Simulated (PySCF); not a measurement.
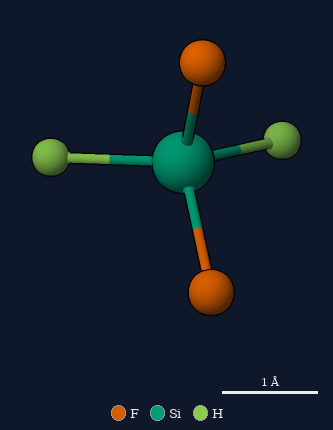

This is the input geometry for a relaxation of SiH2F2. A ball-and-stick model, seen from a free direction.

The start comes from GFN2-xTB. Its atoms were then displaced at random by about 0.01 Å.

All numbers below come from PySCF 2.14.0, density-fitted response routines, PBE0-D3(BJ)/def2-SVP geometry optimisation, gas phase.

```xyz
5

F    -1.1835   -0.9571   -0.0982
Si   -0.0091    0.1066    0.0091
F     1.2671   -0.8146   -0.1450
H     0.0224    0.6558    1.3445
H    -0.0634    0.9754   -1.1483
```

**What does the optimiser find from here?**

The energy falls by 2.82 kcal/mol in 4 geometry steps. The largest move after the best rigid fit is that of F3, 0.080 Å. Largest moves by element: F 0.080 Å, Si 0.055 Å, H 0.035 Å. Near-neighbour distances that change, for instance: Si2–H4 1.444 → 1.480 Å, Si2–H5 1.448 → 1.480 Å, Si2–F3 1.582 → 1.611 Å, F1–Si2 1.588 → 1.612 Å. Among the angles between lasting bonds that change: F1–Si2–F3 101.5° → 107.6°, H4–Si2–H5 120.8° → 114.7°. Cost: 11 s on 1 thread of Intel(R) Xeon(R) Processor @ 2.50GHz, with other jobs on the host.

Final geometry:

```xyz
5

F    -1.2510   -0.9533   -0.0913
Si    0.0037    0.0540   -0.0001
F     1.3462   -0.8240   -0.1515
H     0.0060    0.6857    1.3384
H    -0.0714    1.0036   -1.1334
```

The end point in the same view:

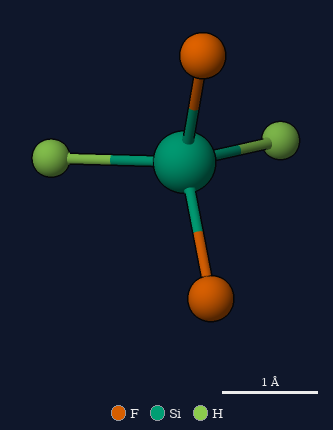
